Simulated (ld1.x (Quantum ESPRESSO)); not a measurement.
# Pseudopotential generation for P

- system: phosphorus (P, Z = 15), core [Ne], reference valence 3s2 3p3, valence charge 5.
- method: PAW potential, PW91, scalar-relativistic, made with ld1.x (Quantum ESPRESSO) 7.5

**Input**
```
 &input
   title='P', zed=15., rel=1, dft='PW91', iswitch=3,
   config='[Ne] 3s2 3p3 3d-2',
   nld=3, rlderiv=1.95, eminld=-3.0, emaxld=5.0, deld=0.02
 /
 &inputp
   pseudotype=3, lpaw=.true., tm=.true., lloc=-1, rcloc=1.60,
   nlcc=.true., new_core_ps=.true.,
   which_augfun='BESSEL', rmatch_augfun=0.95,
   file_pseudopw='P.UPF', file_wfcaegen='ae.wfc', file_wfcncgen='nc.wfc', file_beta='beta', file_chi='chi', file_wfcusgen='us.wfc'
 /
6
3S  1  0   2.00   0.00  1.30  1.80  0.0
3S  1  0   0.00  -0.70  1.30  1.80  0.0
3P  2  1   3.00   0.00  1.10  1.45  0.0
3P  2  1   0.00  -0.10  1.10  1.45  0.0
3D  3  2  -2.00   0.25  1.05  1.40  0.0
3D  3  2  -2.00   2.55  1.05  1.40  0.0
 &test
   configts(1)='3s2 3p3'
 /
```

Command:
```bash
ld1.x < P.in > P.out
```

**Log**
```
     Program LD1 v.7.5
     --------------------------- All-electron run ----------------------------

     P
     scalar relativistic calculation

     atomic number is 15.00
     dft =PW91   lsd =0 sic =0 latt =0  beta=0.20 tr2=1.0E-14
     Exchange-correlation= PW91
                           (   1   4   2   2   0   0   0)
     mesh =1147 r(mesh) = 101.18493 a.u. xmin = -7.00 dx = 0.01250
     1 Ry =  13.60569312 eV, c = 137.03599908

     n l     nl                  e(Ry)          e(Ha)          e(eV)
     1 0     1S 1( 2.00)      -153.2483       -76.6242     -2085.0500
     2 0     2S 1( 2.00)       -12.7932        -6.3966      -174.0597
     2 1     2P 1( 6.00)        -9.1634        -4.5817      -124.6751
     3 0     3S 1( 2.00)        -1.0302        -0.5151       -14.0160
     3 1     3P 1( 3.00)        -0.4078        -0.2039        -5.5478

     final scf error:  7.3E-15 reached in  27 iterations

     Etot =    -684.098596 Ry,    -342.049298 Ha,   -9307.635569 eV

     Ekin =     686.212369 Ry,     343.106185 Ha,    9336.394913 eV
     Encl =   -1631.254382 Ry,    -815.627191 Ha,  -22194.346530 eV
     Eh   =     307.234500 Ry,     153.617250 Ha,    4180.138325 eV
     Exc  =     -46.291084 Ry,     -23.145542 Ha,    -629.822277 eV

     normalization and overlap integrals

     s(1S/1S) =  1.000000  <r> =   0.1036  <r2> =    0.0144  r(max) =   0.0675
     s(2S/2S) =  1.000000  <r> =   0.5198  <r2> =    0.3223  r(max) =   0.4187
     s(2P/2P) =  1.000000  <r> =   0.4852  <r2> =    0.2956  r(max) =   0.3559
     s(3S/3S) =  1.000000  <r> =   1.8937  <r2> =    4.1768  r(max) =   1.5753
     s(3P/3P) =  1.000000  <r> =   2.3718  <r2> =    6.7910  r(max) =   1.8302

     ------------------------ End of All-electron run ------------------------

     --------------------- Generating PAW atomic setup --------------------

      Generating local potential from pseudized AE potential:
      Matching radius rcloc =   1.6000

      Local pseudo, rcloc= 1.595 Estimated cut-off energy=     9.51 Ry

      Computing core charge for nlcc:

       r > 0.99 : true rho core
      Core charge pseudized with two Bessel functions
      Integrated core pseudo-charge :   4.49
      Wfc-us  3S rcutus= 1.808  Estimated cut-off energy=    14.20 Ry
      Wfc-us  3S rcutus= 1.808  Estimated cut-off energy=    14.85 Ry
      Wfc-us  3P rcutus= 1.443  Estimated cut-off energy=    34.49 Ry
      Wfc-us  3P rcutus= 1.443  Estimated cut-off energy=    34.89 Ry
      Wfc-us  3D rcutus= 1.408  Estimated cut-off energy=    53.45 Ry
      Wfc-us  3D rcutus= 1.408  Estimated cut-off energy=    57.33 Ry

     Required augmentation: BESSEL   radius:    0.950000
     Suggested rho cutoff for augmentation: 108.76 Ry

 %%%%%%%%%%%%%%%%%%%%%%%%%%%%%%%%%%%%%%%%%%%%%%%%%%%%%%%%%%%%%%%%%%%%%%%%%%%%%%
     Error in routine new_paw_hamiltonian (1):
     negative rho
 %%%%%%%%%%%%%%%%%%%%%%%%%%%%%%%%%%%%%%%%%%%%%%%%%%%%%%%%%%%%%%%%%%%%%%%%%%%%%%

     stopping ...
```

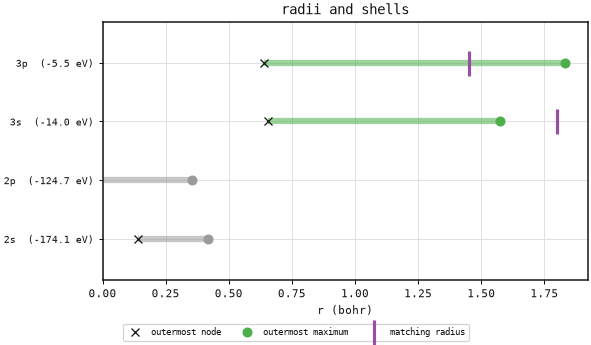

Figure 1. Outer shells of the all-electron reference atom: each bar runs from the outermost node (or the nucleus) to the outermost maximum of u(r); the tick is the radius chosen for the pseudo-wave. Shells without a tick have no pseudo-wave of their own. Levels, nodes and maxima are from ld1.x, scalar-relativistic.

- Radii against the shells: 3s: 1.80 bohr, outside the maximum; 3p: 1.45 bohr, between node and maximum.

**What the run reported**

- outcome: ended with an error
- hardware: 1 CPU thread, shared host

**What went wrong**

The generator stopped with the message “new_paw_hamiltonian: negative rho”. In words: the spherical valence density built from the smooth waves and the augmentation charge turned negative at some radius.

Timing: the run behind this lasted 0.14 s of wall time on one thread (processor not recorded).
